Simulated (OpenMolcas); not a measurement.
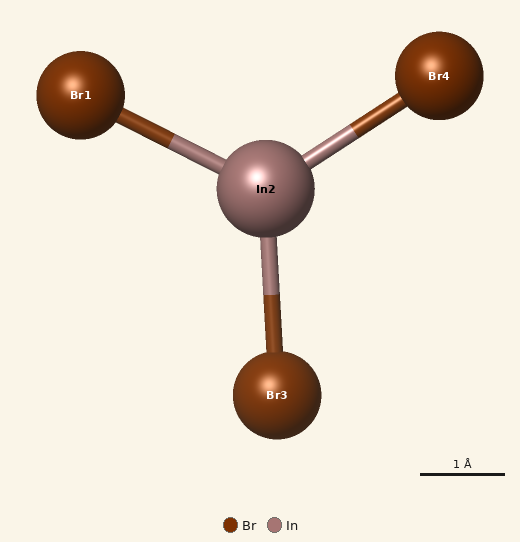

Fig. 1: The structure (ball-and-stick view, seen on its broad side; atoms are numbered from 1 in the order of the input). Sticks mark near contacts.

## Run report: InBr₃, single-point calculation (part 1 of 3)

- system: InBr₃, SMILES [Br][In]([Br])[Br]
- method: CASSCF/ANO-RCC-VDZP, DKH2 (OpenMolcas 26.06)

The geometry comes from this level: GFN2-xTB.

**The input**
```
>>> EXPORT MOLCAS_PRINT=2
&GATEWAY
Coord
input.xyz
Basis
ANO-RCC-MB
Group
NoSym
&SEWARD
&RASSCF
FileOrb
$CurrDir/step1.ScfOrb
Spin
1
Nactel
6 0 0
Inactive
74
Ras2
6
OrbListing
Nothing
>>> COPY $Project.RunFile RUNFIL1
>>> COPY $Project.RasOrb INPORB
&GATEWAY
Coord
input.xyz
Basis
ANO-RCC-VDZP
Group
NoSym
RICD
&SEWARD
>>> COPY $Project.RunFile RUNFIL2
&EXPBAS
&RASSCF
FileOrb
$Project.ExpOrb
Spin
1
Nactel
6 0 0
Inactive
74
Ras2
6
OrbListing
Nothing
OrbAppear
Compact
```

**File input.xyz**
```
4

Br     1.677770    -0.094710     1.839530
In     0.000100    -0.000200    -0.000310
Br    -1.219250    -2.062410    -0.680460
Br    -0.458620     2.157320    -1.158770
```

Launch command:
```bash
export MOLCAS_MEM=1860
pymolcas step2.input > step2.log
```

**Log**
```
--- Start Module: gateway ---

                                              &GATEWAY

                       available to each process: 1.9 GB of memory, 1 thread

++    Symmetry information:
      ---------------------

                    Character Table for C1

                             E
                    a        1  x, y, xy, Rz, z, xz, Ry, yz, Rx, I
--

++    Basis set information:
      ----------------------

      Basis set label: BR.ANO-RCC...4S3P1D.

      Electronic valence basis set:
      ------------------
      Associated Effective Charge  35.000000 au
      Associated Actual Charge     35.000000 au
      Nuclear Model: Point charge

      Shell  nPrim  nBasis  Cartesian Spherical Contaminant
         s      20       4        X
         p      17       3        X
         d      11       1                 X

      Basis set label: IN.ANO-RCC...5S4P2D.

      Electronic valence basis set:
      ------------------
      Associated Effective Charge  49.000000 au
      Associated Actual Charge     49.000000 au
      Nuclear Model: Point charge

      Shell  nPrim  nBasis  Cartesian Spherical Contaminant
         s      22       5        X
         p      19       4        X
         d      13       2                 X

      Basis set label: BR.ANO-RCC...4S3P1D.

      Electronic valence basis set:
      ------------------
      Associated Effective Charge  35.000000 au
      Associated Actual Charge     35.000000 au
      Nuclear Model: Point charge

      Shell  nPrim  nBasis  Cartesian Spherical Contaminant
         s      20       4        X
         p      17       3        X
         d      11       1                 X
--

++    Molecular structure info:
      -------------------------

                    ************************************************
                    **** Cartesian Coordinates / bohr, angstrom ****
                    ************************************************

     Center  Label                x              y              z                     x              y              z
        1      BR1              3.170526      -0.178976       3.476208              1.677770      -0.094710       1.839530
        2      IN2              0.000189      -0.000378      -0.000586              0.000100      -0.000200      -0.000310
        3      BR3             -2.304049      -3.897390      -1.285883             -1.219250      -2.062410      -0.680460
        4      BR4             -0.866666       4.076744      -2.189758             -0.458620       2.157320      -1.158770

                    ***************************************
                    *    InterNuclear Distances / bohr    *
                    ***************************************

               1 BR1           2 IN2           3 BR3           4 BR4
    1 BR1      0.000000
    2 IN2      4.708612        0.000000
    3 BR3      8.153225        4.706188        0.000000
    4 BR4      8.155565        4.708167        8.152906        0.000000

                    *******************************************
                    *    InterNuclear Distances / angstrom    *
                    *******************************************

               1 BR1           2 IN2           3 BR3           4 BR4
    1 BR1      0.000000
    2 IN2      2.491690        0.000000
    3 BR3      4.314501        2.490407        0.000000
    4 BR4      4.315739        2.491455        4.314332        0.000000
--

            Nuclear Potential Energy           1543.60540133 au

--- Stop Module: gateway /rc=_RC_ALL_IS_WELL_ ---

--- Start Module: seward ---

                                              &SEWARD

                       available to each process: 1.9 GB of memory, 1 thread

               SEWARD will generate:
                  Multipole Moment integrals up to order  2
                  Kinetic Energy integrals
                  Nuclear Attraction integrals (point charge)
                  One-Electron Hamiltonian integrals
                  Velocity integrals
                  Relativistic Douglas-Kroll-Hess integrals:
                    - Parametrization         : EXP
                    - DKH order of Hamiltonian: 2
                    - DKH order of Properties : 0
                         - multipole moment operators
                         - electric potential operators
                         - contact operators
                  Orbital angular momentum around (  0.0000  -0.0000  -0.0001 )
                  Velocity quadrupole around (  0.0000  -0.0000  -0.0001 )
                  Atomic mean-field integrals
                  Two-Electron Repulsion integrals

                   Integrals are discarded if absolute value <: 1.00E-14
                   Integral cutoff threshold is set to       <: 1.00E-16

            Nuclear Potential Energy           1543.60540133 au

      Basis set specifications :
      Symmetry species         a
      Basis functions           81

--- Stop Module: seward /rc=_RC_ALL_IS_WELL_ ---
--- Module seward spent 21 seconds ---

--- Start Module: rasscf ---

                                              &RASSCF

                       available to each process: 1.9 GB of memory, 1 thread

      Header of the ONEINT file:
      --------------------------

      OrdInt status: non-squared

      Cartesian coordinates in angstrom:
      -----------------------------------------------------
      No.  Label        X            Y            Z
      -----------------------------------------------------
       1   BR1        1.67777000  -0.09471000   1.83953000
       2   IN2        0.00010000  -0.00020000  -0.00031000
       3   BR3       -1.21925000  -2.06241000  -0.68046000
       4   BR4       -0.45862000   2.15732000  -1.15877000
      -----------------------------------------------------
      Nuclear repulsion energy = 1543.60540133

++    Wave function specifications:
      -----------------------------

      Number of closed shell electrons         148
      Number of electrons in active shells       6
      Max number of holes in RAS1 space          0
      Max nr of electrons in RAS3 space          0
      Number of inactive orbitals               74
      Number of active orbitals                  6
      Number of secondary orbitals               1
      Spin quantum number                      0.0
      State symmetry                             1
--

++    Orbital specifications:
      -----------------------

      Symmetry species                           1
                                                 a
      Frozen orbitals                            0
      Inactive orbitals                         74
      Active orbitals                            6
      RAS1 orbitals                              0
      RAS2 orbitals                              6
      RAS3 orbitals                              0
      Secondary orbitals                         1
      Deleted orbitals                           0
      Number of basis functions                 81
--

++    CI expansion specifications:
      ----------------------------

      Number of CSFs                           175
      Number of spin combinations              210
      Number of determinants                   400
      Number of root(s) required                 1
      Root chosen for geometry opt.              1
      CI root used                               1

      highest root included in the CI            1
      max. size of the explicit Hamiltonian    175
--

++    Optimization specifications:
      ----------------------------

      RASSCF algorithm: Conventional
      Maximum number of macro iterations       200
      Maximum number of SX iterations          100
      Threshold for RASSCF energy            1.000E-08
      Threshold for max MO rotation          1.000E-01
      Threshold for max BLB element          1.000E-04
      Level shift parameter                  5.000E-01
      Make Quasi-Newton update
--

      The MO-coefficients are taken from the file:
      step1.ScfOrb
      Title: SCF orbitals

      Total molecular charge    0.00

      ************************************************************************************************************************
      *                                            Wave function control section                                             *
      ************************************************************************************************************************

                                         RASSCF iterations: Energy and convergence statistics
                                         ----------------------------------------------------

          iter iter root      energy       change     param      element    value   shift minimum  type update hh:mm:ss
 Nr of preliminary CI iterations:   1
      Total energies have been shifted. Add               -13000.00 au
        1   1    9    1  -690.11843016    0.00E+00   4.73E-01*  69  78 1 -5.79E-03*  0.10   0.00    SX    NO    0:00:00
        2   1   11    1  -690.12549582   -7.07E-03*  1.38E-01*  69  78 1 -1.11E-02*  0.11   0.00    SX    NO    0:00:00
        3   1   10    1  -690.12751936   -2.02E-03*  7.64E-02   69  78 1 -4.71E-03*  0.11   0.00    SX    NO    0:00:00
        4   1    9    1  -690.12846444   -9.45E-04*  6.84E-01*  78  81 1  1.78E-03*  0.11   0.00    SX    NO    0:00:00
        5   1    8    1  -690.13064687   -2.18E-03*  3.64E-01*  66  79 1  1.47E-03*  0.11   0.00    SX    NO    0:00:00
        6   1    8    1  -690.13222160   -1.57E-03* -2.58E-01*  69  75 1  1.53E-03*  0.11   1.57    QN   YES    0:00:00
        7   1    9    1  -690.13336494   -1.14E-03*  2.41E-01*  69  75 1  2.61E-03*  0.11   2.01    QN   YES    0:00:00
        8   1    9    1  -690.13402920   -6.64E-04*  1.75E-01*  69  75 1  3.23E-03*  0.11   1.94    SX   YES    0:00:00
        9   1    8    1  -690.13594826   -1.92E-03*  4.18E-01*  69  75 1  3.32E-03*  0.11   2.50    QN   YES    0:00:00
       10   1    8    1  -690.13852634   -2.58E-03*  1.10E-01*  70  80 1  1.97E-03*  0.12   1.23    QN   YES    0:00:00
       11   1    7    1  -690.13870540   -1.79E-04* -1.84E-02   73  81 1  1.22E-03*  0.11   1.17    QN   YES    0:00:00
       12   1    7    1  -690.13871900   -1.36E-05* -1.28E-02   76  81 1 -8.23E-04*  0.11   0.94    QN   YES    0:00:00
       13   1    7    1  -690.13869969    1.93E-05* -1.29E-02   76  81 1 -8.48E-04*  0.11  -0.50    LS   YES    0:00:00
       14   1    7    1  -690.13871917   -1.95E-05* -1.83E-02   76  81 1 -8.23E-04*  0.11   2.50    LS   YES    0:00:00
       15   1    7    1  -690.13873510   -1.59E-05*  1.23E-02   69  78 1 -7.91E-04*  0.11   1.64    QN   YES    0:00:00
       16   1    7    1  -690.13875407   -1.90E-05*  1.25E-02   69  78 1 -6.78E-04*  0.11   2.07    LS   YES    0:00:00
       17   1    7    1  -690.13876125   -7.19E-06* -8.45E-03   73  78 1  5.80E-04*  0.11   1.08    QN   YES    0:00:00
       18   1    7    1  -690.13877020   -8.94E-06* -1.07E-02   73  78 1  4.58E-04*  0.11   2.30    LS   YES    0:00:00
       19   1    7    1  -690.13877453   -4.33E-06*  5.27E-03   67  79 1 -3.70E-04*  0.11   1.06    QN   YES    0:00:00
       20   1    6    1  -690.13877635   -1.82E-06*  4.74E-03   67  79 1 -1.93E-04*  0.11   1.91    LS   YES    0:00:00
       21   1    6    1  -690.13877688   -5.28E-07* -1.18E-03   69  79 1  1.45E-04*  0.11   1.00    QN   YES    0:00:00
       22   1    5    1  -690.13877708   -2.02E-07* -9.25E-04   69  79 1  6.93E-05   0.11   1.79    LS   YES    0:00:00
       23   1    5    1  -690.13877713   -4.69E-08* -4.18E-04   67  79 1  4.12E-05   0.11   0.98    QN   YES    0:00:00
       24   1    5    1  -690.13877716   -3.14E-08* -4.78E-04   74  78 1 -1.84E-05   0.11   1.85    QN   YES    0:00:00
       25   1    5    1  -690.13877717   -1.59E-08*  1.98E-04   74  78 1 -9.92E-06   0.11   1.25    QN   YES    0:00:00
       26   1    4    1  -690.13877718   -3.11E-09   1.76E-04   69  79 1 -5.28E-06   0.11   1.73    QN   YES    0:00:00
      Convergence after 26 iterations
       27   1    4    1  -690.13877718   -1.41E-09   1.76E-04   70  78 1 -2.57E-06   0.11   1.73    QN   YES    0:00:00

      ************************************************************************************************************************
                                                      Wave function printout:
                       occupation of active orbitals, and spin coupling of open shells (u,d: Spin up or down)
      ************************************************************************************************************************

      Note: transformation to natural orbitals
      has been made, which may change the order of the CSFs.

      printout of CI-coefficients larger than  0.05 for root  1
      energy=  -13690.138777
      conf/sym  111111     Coeff  Weight
             1  222000  -0.98128 0.96292
            11  220200   0.08535 0.00729
            20  2udu0d  -0.05857 0.00343
            26  u2du0d   0.05873 0.00345
            29  202200   0.08516 0.00725
            36  ud2ud0   0.05891 0.00347

      Natural orbitals and occupation numbers for root  1
      sym 1:   1.984626   1.970322   1.970267   0.049856   0.012454   0.012474
```

Run time: the OpenMolcas run behind this (4 atoms in its input) took 67 s (wall time) on one thread of Arm Neoverse V1. The host was shared, so the time is rough.
